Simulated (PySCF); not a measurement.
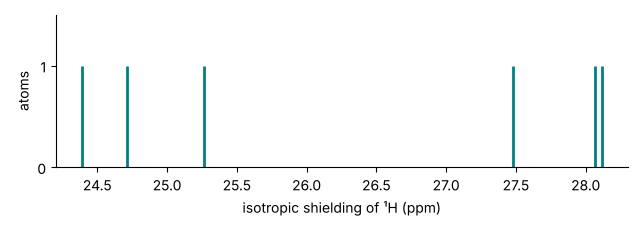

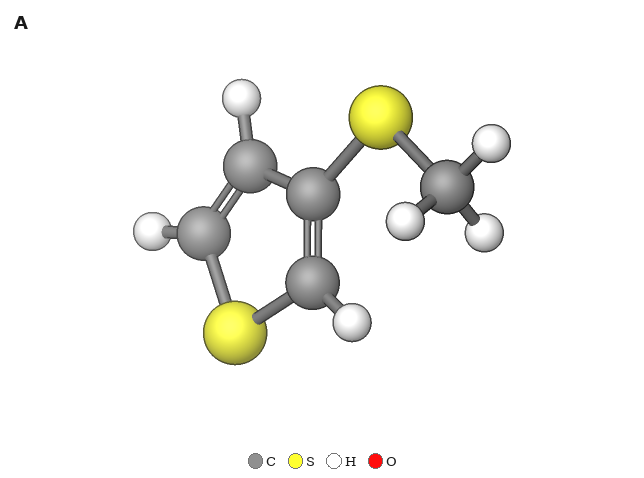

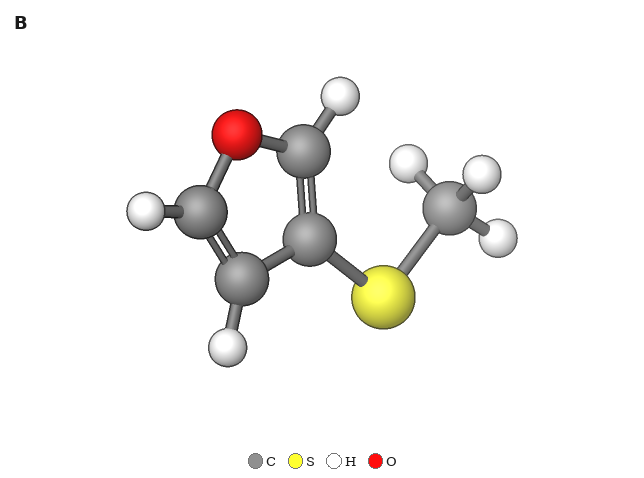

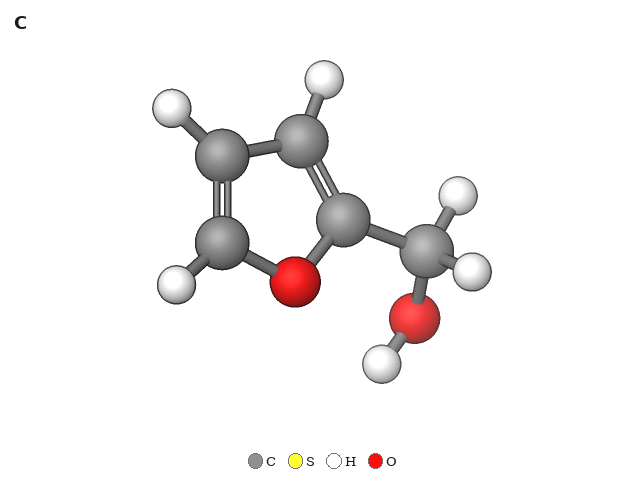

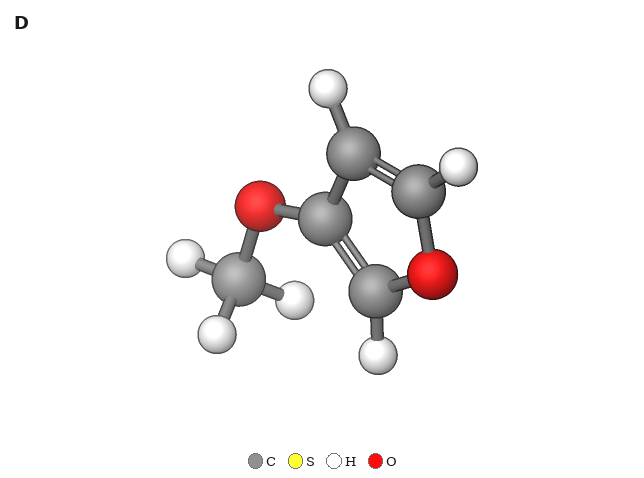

The sticks are computed shieldings of one of the molecules, for one fixed geometry (GFN2-xTB) with near-equal lines merged to their mean. Low shielding means a high chemical shift. Method: GIAO PBE0/pcSseg-1 NMR shielding, non-relativistic, gas phase (PySCF 2.14.0).

Match the spectrum to a structure.

Answer. D, `COc1ccoc1`. Its 6 H atoms give lines at 24.39, 24.72, 25.27, 27.48, 28.07, 28.11 ppm.

Cost: 4 timed runs behind this (PBE0/pcSseg-1 NMR shielding; inputs of 13 atoms) took 11 to 20 s of wall time each, on one thread of Intel Xeon at 2.3 GHz (where recorded). Some hosts were shared with other jobs, which can slow a run.
